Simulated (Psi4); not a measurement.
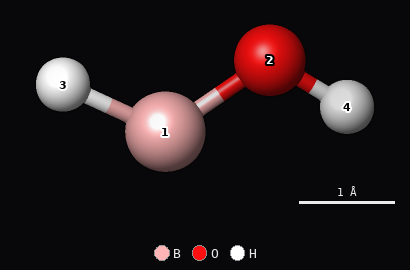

Fig. 1: The input geometry (ball-and-stick view, seen on its broad side; atoms are numbered from 1 in the order of the input).

BH₂O: molecular dynamics (part 1 of 2)

- system: BH₂O, multiplicity 2, SMILES [BH]O
- method: M06-2X/6-31G**, UKS (Psi4 1.11)

The geometry comes from this level: PBE0-D4/def2-TZVP.

### Input (run.py)
```python
import numpy as np
from ase.calculators.psi4 import Psi4
from ase.io import read
from ase import units
from ase.md.velocitydistribution import MaxwellBoltzmannDistribution, Stationary
from ase.md.verlet import VelocityVerlet

mol = read('bh2o.xyz')
calc = Psi4(atoms=mol, method='m06-2x', basis='6-31G**', memory='1600MB', num_threads=1, charge=0, multiplicity=2, label='psi4-calc', reference='uks')
mol.calc = calc

MaxwellBoltzmannDistribution(mol, temperature_K=300.0, rng=np.random.default_rng(899))
Stationary(mol)
dyn = VelocityVerlet(mol, 0.5 * units.fs)
def show():
    ep, ek = mol.get_potential_energy(), mol.get_kinetic_energy()
    print(f'step {dyn.nsteps:3d}  Epot {ep:14.6f}  Ekin {ek:9.6f}  Etot {ep + ek:14.6f} eV  T {mol.get_temperature():7.1f} K')
dyn.attach(show)
dyn.run(25)
```

### File bh2o.xyz
```
4
BH2O
B     -0.006100    -0.485500     0.388300
O      0.119700     0.544500    -0.448600
H     -1.064200    -1.032400     0.540300
H      1.006100     0.913200    -0.500300
```

Hardware: 1 thread of Intel Xeon (Granite Rapids), 64 GiB of memory available, shared host.

Launch command:
```bash
python run.py
```

### The program's output
```
gradient() will perform analytic gradient computation.

   => Loading Basis Set <=

    Name: 6-31G**
    Role: ORBITAL
    Keyword: BASIS

         ---------------------------------------------------------
                                   SCF
                              UKS Reference
                        1 Threads,   1525 MiB Core
         ---------------------------------------------------------

  ==> Geometry <==

    Molecular point group: c1
    Full point group: C1

    Geometry (in Angstrom), charge = 0, multiplicity = 2:

       Center              X                  Y                   Z               Mass
    ------------   -----------------  -----------------  -----------------  -----------------
         B           -0.071294808525    -0.630431232920     0.478012798096    11.009305360000
         O            0.062544531776     0.444360463526    -0.355143587481    15.994914619570
         H           -1.171796373031    -0.972013737848     0.809523087523     1.007825032230
         H            0.957981354397     0.806411855211    -0.394865298876     1.007825032230

  Running in c1 symmetry.

  Rotational constants: A =     11.21563  B =      1.09134  C =      0.99815 [cm^-1]
  Rotational constants: A = 336236.04353  B =  32717.53181  C =  29923.79712 [MHz]
  Nuclear repulsion =   25.508725339494404

  Charge       = 0
  Multiplicity = 2
  Electrons    = 15
  Nalpha       = 8
  Nbeta        = 7

  ==> Algorithm <==

  SCF Algorithm Type is DF.
  DIIS enabled.
  MOM disabled.
  Fractional occupation disabled.
  Guess Type is SAD.
  Energy threshold   = 1.00e-08
  Density threshold  = 1.00e-08
  Integral threshold = 1.00e-12

  ==> Primary Basis <==

  Basis Set: 6-31G**
    Blend: 6-31G**
    Number of shells: 18
    Number of basis functions: 40
    Number of Cartesian functions: 40
    Spherical Harmonics?: false
    Max angular momentum: 2

  ==> DFT Potential <==

   => LibXC <=

    Version 7.1.2

   => Composite Functional: M06-2X <=

    Deriv               =              1
    GGA                 =           TRUE
    Meta                =           TRUE

    Exchange Hybrid     =           TRUE
    MP2 Hybrid          =          FALSE

   => Exchange Functionals <=

    1.0000   XC_HYB_MGGA_X_M06_2X

   => Exact (HF) Exchange <=

    0.5400               HF

   => Correlation Functionals <=

    1.0000   XC_MGGA_C_M06_2X

   => LibXC Density Thresholds  <==

    XC_MGGA_C_M06_2X:  1.00E-12
    XC_HYB_MGGA_X_M06_2X:  1.00E-15

   => Molecular Quadrature <=

    Radial Scheme          =       TREUTLER
    Pruning Scheme         =           NONE
    Nuclear Scheme         =       TREUTLER

    Blocking Scheme        =         OCTREE
    BS radius alpha        =              1
    Pruning alpha          =              1
    Radial Points          =             75
    Spherical Points       =            302
    Total Points           =          86922
    Total Blocks           =            700
    Max Points             =            256
    Max Functions          =             40
    Weights Tolerance      =       1.00E-15

   => Loading Basis Set <=

    Name: (6-31G** AUX)
    Role: JKFIT
    Keyword: DF_BASIS_SCF

  ==> Integral Setup <==

  DFHelper Memory: AOs need 0.003 GiB; user supplied 0.883 GiB.
  SCF_SUBTYPE=INCORE selected. In-core MEM_DF algorithm will be used.
  Using in-core AOs.

  ==> MemDFJK: Density-Fitted J/K Matrices <==

    J tasked:                   Yes
    K tasked:                   Yes
    wK tasked:                   No
    Memory [MiB]:               904
    Algorithm:                 Core
    Schwarz Cutoff:           1E-12
    Mask sparsity (%):       0.0000
    Fitting Condition:        1E-10

   => Auxiliary Basis Set <=

  Basis Set: (6-31G** AUX)
    Blend: CC-PVDZ-JKFIT
    Number of shells: 66
    Number of basis functions: 212
    Number of Cartesian functions: 212
    Spherical Harmonics?: false
    Max angular momentum: 3

  Cached 100.0% of DFT collocation blocks in 0.234 [GiB].

  Minimum eigenvalue in the overlap matrix is 1.3039782392E-02.
  Reciprocal condition number of the overlap matrix is 2.2984561209E-03.
    Using symmetric orthogonalization.

  ==> Pre-Iterations <==

  SCF Guess: Superposition of Atomic Densities via on-the-fly atomic UHF (no occupation information).

   -------------------------
    Irrep   Nso     Nmo
   -------------------------
     A         40      40
   -------------------------
    Total      40      40
   -------------------------

  ==> Iterations <==

                           Total Energy        Delta E     RMS |[F,P]|

   @DF-UKS iter SAD:  -100.60195179416623   -1.00602e+02   0.00000e+00
   @DF-UKS iter   1:  -101.11498470123594   -5.13033e-01   1.08192e-02 DIIS/ADIIS
   @DF-UKS iter   2:  -101.08898077381757    2.60039e-02   1.30657e-02 DIIS/ADIIS
   @DF-UKS iter   3:  -101.18681668753825   -9.78359e-02   9.22340e-04 DIIS/ADIIS
   @DF-UKS iter   4:  -101.18753818231372   -7.21495e-04   1.78815e-04 DIIS/ADIIS
   @DF-UKS iter   5:  -101.18759131827083   -5.31360e-05   5.02232e-05 DIIS
   @DF-UKS iter   6:  -101.18759800388261   -6.68561e-06   1.97903e-05 DIIS
   @DF-UKS iter   7:  -101.18759971539029   -1.71151e-06   7.25139e-06 DIIS
   @DF-UKS iter   8:  -101.18759997788283   -2.62493e-07   2.20223e-06 DIIS
   @DF-UKS iter   9:  -101.18760000208300   -2.42002e-08   5.00144e-07 DIIS
   @DF-UKS iter  10:  -101.18760000384270   -1.75970e-09   2.10572e-07 DIIS
   @DF-UKS iter  11:  -101.18760000426106   -4.18353e-10   8.80453e-08 DIIS
   @DF-UKS iter  12:  -101.18760000434567   -8.46114e-11   1.95909e-08 DIIS
   @DF-UKS iter  13:  -101.18760000434828   -2.61480e-12   3.66819e-09 DIIS
  Energy and wave function converged.

  ==> Post-Iterations <==

   Electrons on quadrature grid:
      Nalpha   =    7.9999997938 ; deviation = -2.062e-07
      Nbeta    =    6.9999999392 ; deviation = -6.077e-08
      Ntotal   =   14.9999997331 ; deviation = -2.669e-07

   @Spin Contamination Metric:   2.669576567E-03
   @S^2 Expected:                7.500000000E-01
   @S^2 Observed:                7.526695766E-01
   @S   Expected:                5.000000000E-01
   @S   Observed:                5.000000000E-01

    Orbital Energies [Eh]
    ---------------------

    Alpha Occupied:

       1A    -19.673459     2A     -7.084480     3A     -1.154854
       4A     -0.652802     5A     -0.505399     6A     -0.472583
       7A     -0.441452     8A     -0.237084

    Alpha Virtual:

       9A      0.030699    10A      0.118365    11A      0.251165
      12A      0.259562    13A      0.461864    14A      0.476020
      15A      0.497270    16A      0.633083    17A      0.805898
      18A      0.960175    19A      0.986261    20A      1.015394
      21A      1.105881    22A      1.218559    23A      1.276864
      24A      1.296670    25A      1.461850    26A      1.578003
      27A      1.677040    28A      1.773235    29A      1.991003
      30A      2.223400    31A      2.341064    32A      2.390488
      33A      2.484543    34A      2.663688    35A      2.725015
      36A      2.888692    37A      3.128155    38A      3.338034
      39A      3.528095    40A      3.891928

    Beta Occupied:

       1A    -19.672484     2A     -7.076434     3A     -1.150173
       4A     -0.645476     5A     -0.479244     6A     -0.454902
       7A     -0.435461

    Beta Virtual:

       8A      0.003897     9A      0.052789    10A      0.114053
      11A      0.247388    12A      0.253434    13A      0.439658
      14A      0.465773    15A      0.486402    16A      0.645410
      17A      0.812513    18A      0.971198    19A      0.988716
      20A      1.014366    21A      1.127937    22A      1.262798
      23A      1.299752    24A      1.304502    25A      1.484765
      26A      1.599461    27A      1.686309    28A      1.793249
      29A      2.006584    30A      2.231674    31A      2.344899
      32A      2.407464    33A      2.495622    34A      2.663920
      35A      2.732045    36A      2.894852    37A      3.166279
      38A      3.350592    39A      3.553219    40A      3.891393

    Final Occupation by Irrep:
              A
    DOCC [     7 ]
    SOCC [     1 ]
    NA   [     8 ]
    NB   [     7 ]

  @DF-UKS Final Energy:  -101.18760000434828

   => Energetics <=

    Nuclear Repulsion Energy =             25.5087253394944042
    One-Electron Energy =                -187.9554439878760945
    Two-Electron Energy =                  67.6623470042801074
    DFT Exchange-Correlation Energy =      -6.4032283602466835
    Empirical Dispersion Energy =           0.0000000000000000
    VV10 Nonlocal Energy =                  0.0000000000000000
    Total Energy =                       -101.1876000043482833

  UHF NO Occupations:
  HONO-2 :    6  A 1.9995462
  HONO-1 :    7  A 1.9992168
  HONO-0 :    8  A 1.0000000
  LUNO+0 :    9  A 0.0007832
  LUNO+1 :   10  A 0.0004538
  LUNO+2 :   11  A 0.0000595
  LUNO+3 :   12  A 0.0000364

Computation Completed

Properties will be evaluated at   0.000000,   0.000000,   0.000000 [a0]

Properties computed using the SCF density matrix

 Multipole Moments:

 ------------------------------------------------------------------------------------
     Multipole            Electronic (a.u.)      Nuclear  (a.u.)        Total (a.u.)
 ------------------------------------------------------------------------------------

 L = 1.  Multiply by 2.5417464519 to convert [e a0] to [Debye]
 Dipole X            :          0.6876428           -0.1321539            0.5554889
 Dipole Y            :         -0.1928153            0.4481026            0.2552873
 Dipole Z            :          0.0163335           -0.0688369           -0.0525034
 Magnitude           :                                                    0.6135928

 ------------------------------------------------------------------------------------

	total time  =          3 seconds =       0.05 minutes

         ------------------------------------------------------------
                                   SCF GRAD
         ------------------------------------------------------------

  ==> Geometry <==

    Molecular point group: c1
    Full point group: C1

    Geometry (in Angstrom), charge = 0, multiplicity = 2:

       Center              X                  Y                   Z               Mass
    ------------   -----------------  -----------------  -----------------  -----------------
         B           -0.071294808525    -0.630431232920     0.478012798096    11.009305360000
         O            0.062544531776     0.444360463526    -0.355143587481    15.994914619570
         H           -1.171796373031    -0.972013737848     0.809523087523     1.007825032230
         H            0.957981354397     0.806411855211    -0.394865298876     1.007825032230

  Nuclear repulsion =   25.508725339494404

  ==> Basis Set <==

  Basis Set: 6-31G**
    Blend: 6-31G**
    Number of shells: 18
    Number of basis functions: 40
    Number of Cartesian functions: 40
    Spherical Harmonics?: false
    Max angular momentum: 2

  ==> DFJKGrad: Density-Fitted SCF Gradients <==

    Gradient:                    1
    J tasked:                  Yes
    K tasked:                  Yes
    wK tasked:                  No
    Integrals threads:           1
    Memory [MiB]:             1144
    Schwarz Cutoff:          1E-12
    Fitting Condition:       1E-10

   => Auxiliary Basis Set <=

  Basis Set: (6-31G** AUX)
    Blend: CC-PVDZ-JKFIT
    Number of shells: 66
    Number of basis functions: 212
    Number of Cartesian functions: 212
    Spherical Harmonics?: false
    Max angular momentum: 3

  ==> DFT Potential <==

   => LibXC <=

    Version 7.1.2

   => Composite Functional: M06-2X <=

    Deriv               =              1
    GGA                 =           TRUE
    Meta                =           TRUE

    Exchange Hybrid     =           TRUE
    MP2 Hybrid          =          FALSE

   => Exchange Functionals <=

    1.0000   XC_HYB_MGGA_X_M06_2X

   => Exact (HF) Exchange <=

    0.5400               HF

   => Correlation Functionals <=

    1.0000   XC_MGGA_C_M06_2X

   => LibXC Density Thresholds  <==

    XC_MGGA_C_M06_2X:  1.00E-12
    XC_HYB_MGGA_X_M06_2X:  1.00E-15

   => Molecular Quadrature <=

    Radial Scheme          =       TREUTLER
    Pruning Scheme         =           NONE
    Nuclear Scheme         =       TREUTLER

    Blocking Scheme        =         OCTREE
    BS radius alpha        =              1
    Pruning alpha          =              1
    Radial Points          =             75
    Spherical Points       =            302
    Total Points           =          86922
    Total Blocks           =            700
    Max Points             =            256
    Max Functions          =             40
    Weights Tolerance      =       1.00E-15

  -Total Gradient:
     Atom            X                  Y                   Z
    ------   -----------------  -----------------  -----------------
       1       -0.001557232605    -0.020071373482     0.009185716013
       2        0.001233174608     0.011980886478    -0.015559144511
       3       -0.001303282285     0.002685278529     0.003453363051
       4        0.001694361241     0.005518419836     0.002801040897

	total time  =          1 seconds =       0.02 minutes
```

Time and hardware: the Psi4 run behind this (4 atoms in its input) took 83 s of wall time on one thread of Intel Xeon 6975P-C (Granite Rapids). The machine was shared, so the time is rough.
